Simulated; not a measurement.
**CH2Si: single-point calculation**

CH2Si (slab, 8 atoms in the cell), computed with DFT, r2SCAN, dispersion d3bj, plane waves, PAW.

The run did not end well.

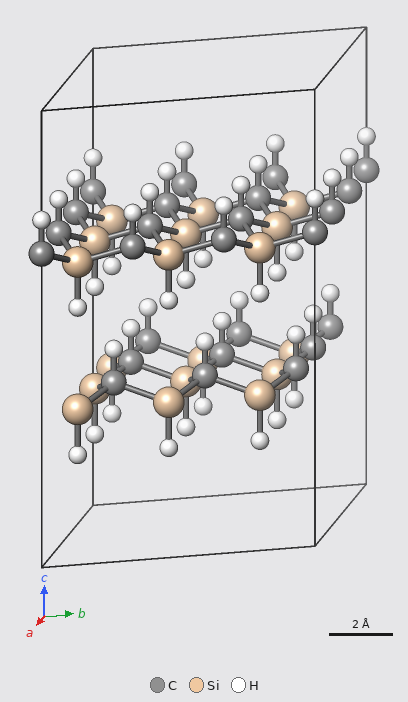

**Figure 1.** The structure as given in the input (ball-and-stick view of the 3 × 3 repeat of the cell, with the vacuum cut short, seen slightly off an axis). Near neighbours in the crystal (not all of them lie inside the picture): C has 1 H at 1.10 to 1.11 Å and 3 Si at 1.89 Å; Si has 3 C at 1.89 Å and 1 H at 1.49 to 1.50 Å; H has 1 C at 1.10 to 1.11 Å; H has 1 Si at 1.49 to 1.50 Å.

Input file:
```yaml
crystal:
  lattice:
    - [3.1097591891, 0.0, 0.0]
    - [-1.5548795945, 2.6931304574, 0.0]
    - [0.0, 0.0, 23.8580033792]
  atoms:
    - { symbol: C, position: [0.3333333333, 0.6666666667, 0.2754283923], spin: 1.0 }
    - { symbol: Si, position: [0.6666666667, 0.3333333333, 0.2513111365], spin: 3.0 }
    - { symbol: H, position: [0.3333333333, 0.6666666667, 0.3217414103], spin: 2.0 }
    - { symbol: H, position: [0.6666666667, 0.3333333333, 0.1886159512], spin: 2.0 }
    - { symbol: C, position: [1.0, 1.0, 0.4787412023], spin: 2.0 }
    - { symbol: Si, position: [0.6666666667, 1.3333333333, 0.4545541646], spin: 1.0 }
    - { symbol: H, position: [1.0, 1.0, 0.5251114921], spin: 1.0 }
    - { symbol: H, position: [0.6666666667, 1.3333333333, 0.3919471214], spin: 2.0 }
kpoints:
  mp_grid: { grid: [9, 9, 1] }
hamiltonian:
  xc: r2scan
  dispersion: d3bj
scf:
  occupations: { method: tetrahedron }
output:
  forces: true
  eigenvalues: true
efield:
  axis: 3
  dipole_correction: true
  ramp_width: 0.04
magnetization:
  spin_polarized: true
```

Hardware: 1 thread of Arm Neoverse N1, 98 GiB of memory available, shared host.

Launch command:
```bash
dft run input.yaml --threads 1 --pin off --max-ram 3072MiB --backend cpu --events-out ev --progress --plain --runs-dir out
```

Output:
```
Warning: output.forces, output.stress, relax.cell or npt_langevin: where a Kohn–Sham band that disperses or a degenerate level is filled in part under the method tetrahedron, the forces or the stress that this run publishes need not agree with its energy (scf.occupations.method in the input reference, under Limitations); prefer a smearing scheme for the forces or the stress
Warning: the engine holds no damping parameters fitted to this dispersion correction and functional, so the run takes those fitted to r2scan beside the three-body term, which d3bj leaves out (hamiltonian.dispersion, under Limitations)
Engine: dft, aarch64-unknown-linux-gnu
Pseudopotentials: kind: paw
Pseudopotential: C, paw, valence charge 4, recommended cutoff 500 eV (meta_gga), C.paw
Pseudopotential: Si, paw, valence charge 4, recommended cutoff 500 eV (meta_gga), Si.paw
Pseudopotential: H, paw, valence charge 1, recommended cutoff 500 eV (meta_gga), H.paw
Functional definition: r2SCAN
  parameter k0 = 0.174
  parameter k1 = 0.065
  parameter a1 = 4.9479
  exchange = r2scan_x(k0 = k0, k1 = k1, a1 = a1)
  correlation = r2scan_c
Crystal: 8 atoms, lattice volume = 199.810 Å³
Basis set: ecut = 500 eV, 5091 PW (Γ), exchange–correlation on 96×96×720 points (64 copies of the dense FFT grid, shifted against one another)
Bands: 25, of which v1, the nominal top of the filled ones, is band 10 counted from 1 (9 counted from 0)
Symmetry: 6 space group operations
k-points: 12 of 81 (time reversal used)
Non-local potential: C, projectors of the file, l = 0: 2, l = 1: 2, l = 2: 1
Non-local potential: Si, projectors of the file, l = 0: 2, l = 1: 2, l = 2: 2
Non-local potential: H, projectors of the file, l = 0: 2, l = 1: 1
PAW form: soft (Blöchl's): semilocal exchange-correlation on the pseudo side does not see the compensation charge
PAW frozen core: C, regenerated for the run's functional (the file was generated under x = pbe(κ = 0.804, μ = 0.2195149727645171), c = pbe(β = 0.06672455060314922))
PAW frozen core: Si, regenerated for the run's functional (the file was generated under x = pbe(κ = 0.804, μ = 0.2195149727645171), c = pbe(β = 0.06672455060314922))
PAW one-centre angular grid: C, 302 points (default); XC on 239 of its mesh's 2573 points in the sphere
PAW one-centre angular grid: Si, 302 points (default); XC on 160 Gauss nodes
PAW one-centre angular grid: H, 302 points (default); XC on 160 Gauss nodes
Initial density: superposition of atomic densities (neutral atoms: chi_scale 0, normalization atom)
Starting moments: Σ|m| = 14 μB on 8 of 8 sites
Initial wavefunctions: pseudopotential atomic-orbital guess
Functional: x = r2scan, c = r2scan; τ floored in thin density (d = 2e-4 eV/Å³)
SCF iter   1: F=—  HF=-1838.673553 eV  |F-HF|=—  |Δ(HF+E_count)|=         —  Δρ=8.36e-2 (↑5.04e-2 ↓8.36e-2)  dr2=1.54e1  dr2_τ=4.61e-1  dr2_m=6.01e0  M=0.000 μB ∫|m|=1.119 μB  β_m=0.30  ethr=3.10e-3  p=-0.000 e·Å  D=-3.60e-8 V/Å  ΔV_dip=0.00 eV  dr2_dipole=2.95e-2  V_vac-E_F(+/−)=8.13/8.13 eV  ⟨swp⟩=9.0  Hψ=4234  notcnv=0
efield: sawtooth ramp at fractional position 0.8369 (placed from the atoms, in the widest stretch of the axis that holds none; the zero of the levels goes with the place), width 0.0400; the density the first Hamiltonian is built on has a dipole p = -0.000 e·Å; the dipole correction subtracts the counter field D = -3.60e-8 V/Å, which shifts the + side's vacuum level by +0.00 eV against the − side's; the planar-averaged density in the ramp window peaks in size at 8.7e-8 e/Å³
preconditioner: auto → none  [insulator: Δε(μ)=2.027 eV  Ē_g=15.666 eV  n_scr=14 (ndim 8)  ℏωp=11.6 eV  f_vac=0.542  ε∞_Penn≈1.5]
SCF iter   2: F=—  HF=-1840.310047 eV  |F-HF|=—  |Δ(HF+E_count)|=    1.64e0  Δρ=5.32e-2 (↑3.61e-2 ↓5.32e-2)  dr2=2.56e0  dr2_τ=7.06e-2  dr2_m=3.13e0  M=0.000 μB ∫|m|=0.812 μB  β_m=0.30  ethr=3.10e-3  p=0.077 e·Å  D=6.93e-2 V/Å  ΔV_dip=-1.65 eV  dr2_dipole=1.90e-2  V_vac-E_F(+/−)=5.11/6.77 eV  ⟨swp⟩=3.6  Hψ=1563  notcnv=0  defer=138  κ⁻¹=1.0e0(r=1)
SCF iter   3: F=—  HF=-1843.644982 eV  |F-HF|=—  |Δ(HF+E_count)|=    3.33e0  Δρ=3.44e-2 (↑2.79e-2 ↓3.44e-2)  dr2=5.15e-1  dr2_τ=1.31e-2  dr2_m=1.61e0  M=0.000 μB ∫|m|=0.628 μB  β_m=0.30  ethr=3.10e-3  p=0.163 e·Å  D=1.48e-1 V/Å  ΔV_dip=-3.52 eV  dr2_dipole=1.66e-4  V_vac-E_F(+/−)=2.80/6.32 eV  ⟨swp⟩=3.2  Hψ=1317  notcnv=0  defer=131  κ⁻¹=2.9e-2(r=2)
SCF iter   4: F=—  HF=-1845.347459 eV  |F-HF|=—  |Δ(HF+E_count)|=    1.70e0  Δρ=2.17e-2 (↑2.06e-2 ↓2.17e-2)  dr2=3.67e-2  dr2_τ=3.09e-3  dr2_m=8.03e-1  M=0.000 μB ∫|m|=0.497 μB  β_m=0.30  ethr=2.57e-3  p=0.155 e·Å  D=1.40e-1 V/Å  ΔV_dip=-3.34 eV  dr2_dipole=5.67e-4  V_vac-E_F(+/−)=2.81/6.15 eV  ⟨swp⟩=3.0  Hψ=1059  notcnv=0  defer=130  κ⁻¹=6.2e-3(r=3)
SCF iter   5: F=—  HF=-1846.127506 eV  |F-HF|=—  |Δ(HF+E_count)|=   7.80e-1  Δρ=1.49e-2 (↑1.49e-2 ↓1.48e-2)  dr2=4.17e-3  dr2_τ=1.68e-3  dr2_m=4.03e-1  M=0.000 μB ∫|m|=0.401 μB  β_m=0.30  ethr=1.84e-4  p=0.165 e·Å  D=1.49e-1 V/Å  ΔV_dip=-3.56 eV  dr2_dipole=3.93e-6  V_vac-E_F(+/−)=2.71/6.27 eV  ⟨swp⟩=3.6  Hψ=1221  notcnv=0  defer=137  κ⁻¹=2.7e-4(r=4)
SCF iter   6: F=—  HF=-1846.505690 eV  |F-HF|=—  |Δ(HF+E_count)|=   3.78e-1  Δρ=1.06e-2 (↑1.06e-2 ↓1.05e-2)  dr2=6.41e-4  dr2_τ=9.43e-4  dr2_m=2.04e-1  M=0.000 μB ∫|m|=0.327 μB  β_m=0.30  ethr=2.09e-5  p=0.164 e·Å  D=1.48e-1 V/Å  ΔV_dip=-3.53 eV  dr2_dipole=3.06e-8  V_vac-E_F(+/−)=2.78/6.32 eV  ⟨swp⟩=4.7  Hψ=1341  notcnv=0  defer=139  κ⁻¹=5.4e-5(r=5)
SCF iter   7: F=—  HF=-1846.694510 eV  |F-HF|=—  |Δ(HF+E_count)|=   1.89e-1  Δρ=7.57e-3 (↑7.56e-3 ↓7.57e-3)  dr2=1.56e-4  dr2_τ=5.32e-4  dr2_m=1.05e-1  M=0.000 μB ∫|m|=0.268 μB  β_m=0.30  ethr=3.20e-6  p=0.164 e·Å  D=1.48e-1 V/Å  ΔV_dip=-3.53 eV  dr2_dipole=8.65e-7  V_vac-E_F(+/−)=2.86/6.39 eV  ⟨swp⟩=5.1  Hψ=1570  notcnv=0  defer=134
Mixer restart at iter 7: flushing history
spin-set hold released at iteration 7 (site moments contracting): the magnetisation degrees of freedom join the quasi-Newton model from the next iteration; the mixer history was flushed
SCF iter   8: F=—  HF=-1846.791193 eV  |F-HF|=—  |Δ(HF+E_count)|=   9.67e-2  Δρ=5.47e-3 (↑5.44e-3 ↓5.47e-3)  dr2=9.56e-5  dr2_τ=3.08e-4  dr2_m=5.45e-2  M=0.000 μB ∫|m|=0.220 μB  β_m=0.30  ethr=7.78e-7  p=0.164 e·Å  D=1.48e-1 V/Å  ΔV_dip=-3.54 eV  dr2_dipole=1.28e-8  V_vac-E_F(+/−)=2.90/6.44 eV  ⟨swp⟩=5.3  Hψ=1744  notcnv=0  defer=133  κ⁻¹=1.0e0(r=1)
SCF iter   9: F=—  HF=-1846.897462 eV  |F-HF|=—  |Δ(HF+E_count)|=   1.06e-1  Δρ=9.93e-4 (↑9.93e-4 ↓9.63e-4)  dr2=1.05e-5  dr2_τ=1.66e-5  dr2_m=1.75e-3  M=0.000 μB ∫|m|=0.085 μB  β_m=0.30  ethr=4.78e-7  p=0.164 e·Å  D=1.49e-1 V/Å  ΔV_dip=-3.55 eV  dr2_dipole=2.98e-8  V_vac-E_F(+/−)=2.89/6.44 eV  ⟨swp⟩=6.5  Hψ=2223  notcnv=0  defer=137  κ⁻¹=4.2e-4(r=2)
```

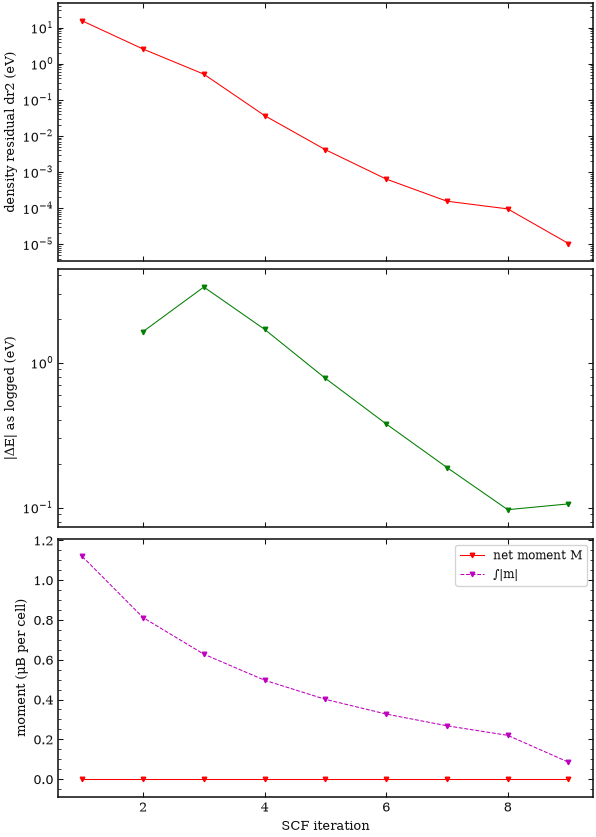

**Figure 2.** Convergence of the self-consistent field: density residual dr2, size of the energy change and magnetic moment against the SCF iteration. The run ended after 9 iterations. The net moment stays at 0.0 μB per cell.

```
Error: SIGTERM received: cancelled by the caller after 9 completed SCF iterations
```

What the run reported:

| quantity | value |
| --- | --- |
| outcome | stopped at the time limit |
| wall time | 68 s |
| peak memory | 0.71 GiB |

Diagnosis:

Settings chosen away from the usual ones: hamiltonian.xc set to r2scan (from pbe); scf.occupations.width removed; scf.occupations.method set to tetrahedron (from gaussian); magnetization set to {"spin_polarized": true}; basis.ecutwfc removed. The run was cut off by its time limit, so the output is incomplete. Notes on the run: forces and stress from tetrahedron occupations may miss the slope of the energy; the dispersion correction has no parameters fitted for this combination and takes those fitted for r2SCAN with other terms.
